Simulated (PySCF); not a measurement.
# C$_{6}$H$_{14}$N$_{2}$Si$_{2}$: what the fields show

The calculation's input:

```
{"job": {"kind": "nmr", "xc": "PBE0", "basis": "pcSseg-1"}, "charge": 0, "multiplicity": 1}
N     -3.518912     2.157938    -0.595347
C     -3.126031     1.101209    -0.857681
C     -2.616565    -0.232613    -1.167269
C     -2.608863    -1.138506     0.075129
C     -1.301936    -0.772447     0.797299
N     -0.495665    -0.088318    -0.205076
Si     0.960975     0.787083     0.155737
C      2.513978    -0.274622     0.211315
Si     4.112705     0.648604     0.573213
C     -1.116916    -0.184977    -1.502598
H     -3.219661    -0.652957    -1.987067
H     -2.586285    -2.184857    -0.264192
H     -3.498676    -1.010363     0.706076
H     -1.488999    -0.109362     1.660667
H     -0.818876    -1.685876     1.192053
H      1.118680     1.816839    -0.916554
H      0.781547     1.426022     1.496917
H      2.381127    -1.061965     0.973722
H      2.623944    -0.783851    -0.762360
H      4.362791     1.683767    -0.477323
H      5.278891    -0.287836     0.597054
H      4.035996     1.337281     1.898813
H     -0.858884    -1.114715    -2.051651
H     -0.847054     0.665559    -2.147214
```

Launched as:

```sh
OMP_NUM_THREADS=1 python probes_run.py task.json out
```

Geometry: PBE0-D3(BJ)/def2-SVP.

All numbers below come from PBE0/pcSseg-1, SCF density, gas phase, non-relativistic in PySCF 2.14.0.

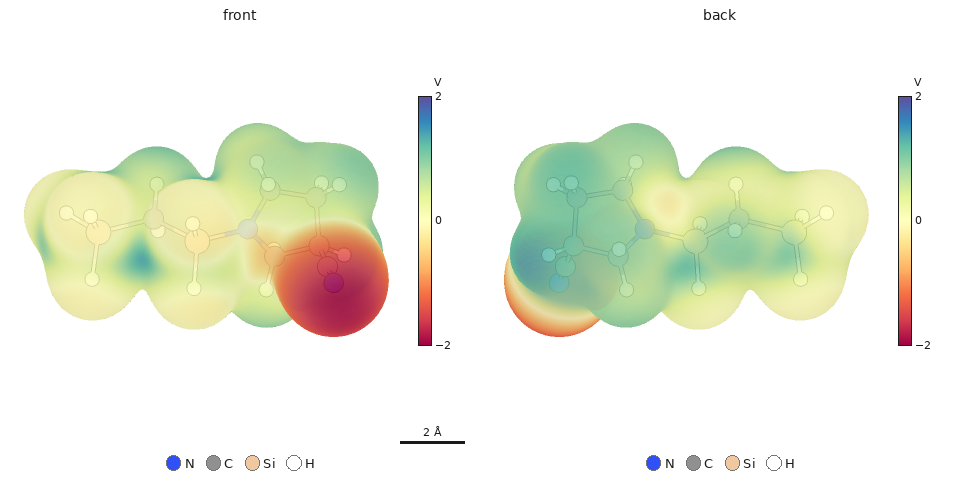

Figure 1. The electrostatic potential painted on the density surface at 0.002 e/bohr³, seen from the front and from behind; the colour scale runs from red (negative) to blue (positive).

Where is the surface potential most negative and most positive?

The most negative region (about −1.9 V) lies over N1, the most positive (about +1.3 V) over Si7, Si9 and H11. N1 is a likely acceptor of a hydrogen bond.

How polar is the molecule by this calculation?

Its dipole moment is 4.75 D.

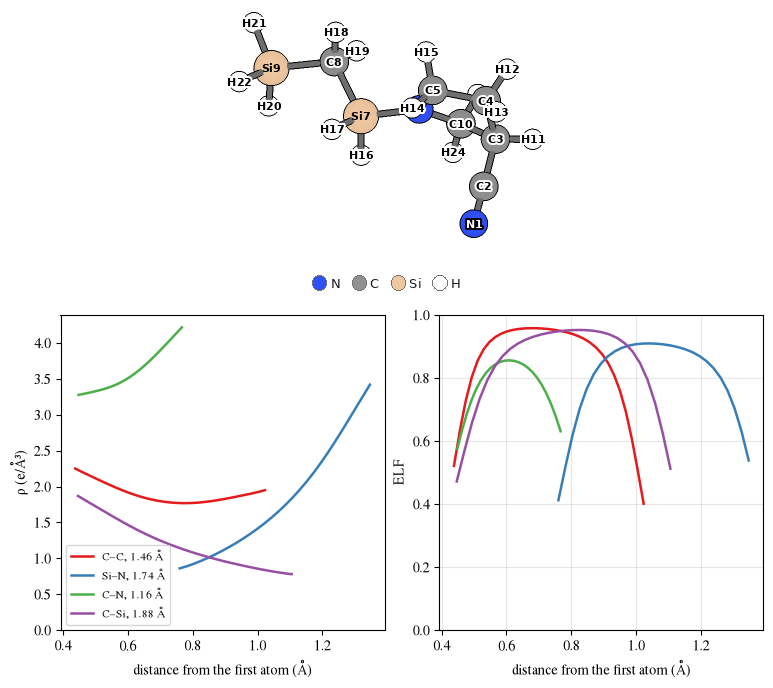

Figure 2. Total electron density and electron localisation function along straight lines between neighbouring atoms. The curves leave out the atomic cores. The structure is drawn too.

Compare the contacts.

C–C (1.46 Å): ρ at the midpoint is about 1.8 e/Å³; the ELF peaks at about 0.95 between the atoms, as expected for a covalent bond.
Si–N (1.74 Å): ρ is about 1.1 e/Å³ halfway; the ELF peaks at about 0.90 between the atoms, as expected for a shared but strongly polarised pair.
C–N (1.16 Å): ρ at the midpoint is about 3.5 e/Å³; the ELF peaks at about 0.85 between the atoms; a short, multiple covalent bond.
C–Si (1.88 Å): ρ is about 0.91 e/Å³ halfway; the ELF peaks at about 0.95 between the atoms: a covalent bond.

The PBE0/pcSseg-1 NMR shielding run behind this (24 atoms in its input) needed 84 s (wall time) on one thread of Arm Neoverse V1, with a peak memory of 1.3 GiB. The host was shared with other jobs, which can slow a run.
